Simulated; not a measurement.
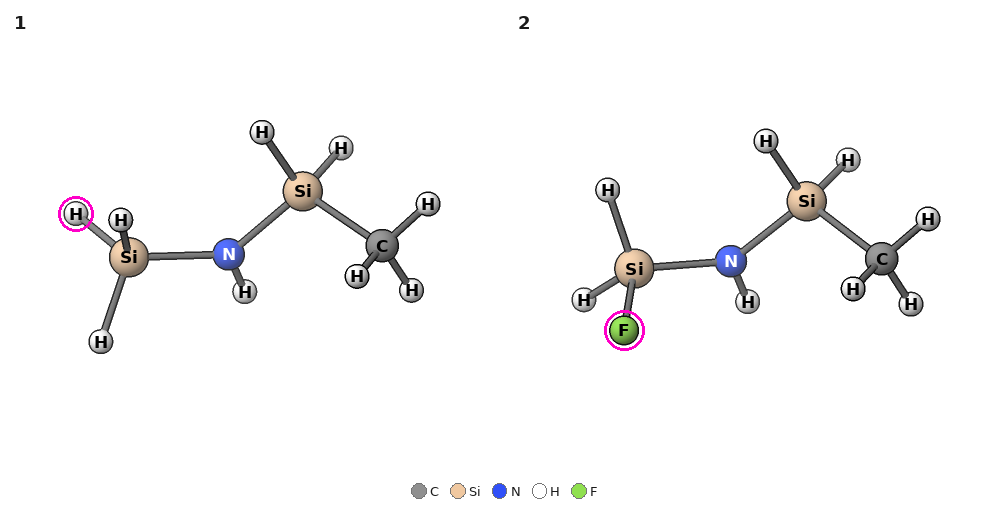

2 molecules with one skeleton, seen from the same side and at one scale; the atom that differs is circled. Charge 0, singlet. Computed geometries: PBE0-D4/def2-TZVP optimisations, one conformation each. Properties computed with an electronic-structure code.

One atom differs, called X below: H in panel 1, F in panel 2. Their formulas are CH9NSi2 (`C[SiH2]N[SiH3]`), CH8FNSi2 (`C[SiH2]N[SiH2]F`).

### In which is the length of X–Si larger (PBE0-D4/def2-TZVP)?

In panel 2 (X = F).

### In which is the dipole moment larger (ωB97M-V/def2-TZVPP)?

In panel 2 (X = F).

Give the values. With PBE0-D4/def2-TZVP: length of X–Si (Å), mean angle H–Si–X (°). With ωB97M-V/def2-TZVPP: dipole moment (D), HOMO energy (Kohn–Sham orbital) (eV), HOMO–LUMO gap (eV).

| quantity | 1 (H) | 2 (F) | 2 − 1 |
| --- | --- | --- | --- |
| length of X–Si (Å) | 1.491 | 1.604 | +0.113 |
| mean angle H–Si–X (°) | 107.7 | 106.1 | −1.6 |
| dipole moment (D) | 1.29 | 1.76 | +0.47 |
| HOMO energy (Kohn–Sham orbital) (eV) | −9.65 | −10.24 | −0.59 |
| HOMO–LUMO gap (eV) | 11.40 | 12.13 | +0.73 |

Wall times with 13 atoms in the input: wB97M-V/def2-TZVPP single point (2 runs), 7 to 16 s each; PBE0-D4/def2-TZVP relaxation (2 runs), 33 to 47 s each. They ran on 4 threads of Arm Neoverse V1 or Intel Xeon Platinum 8488C. Each time covers all that its run computed. The hosts were shared, and the program was a development build.
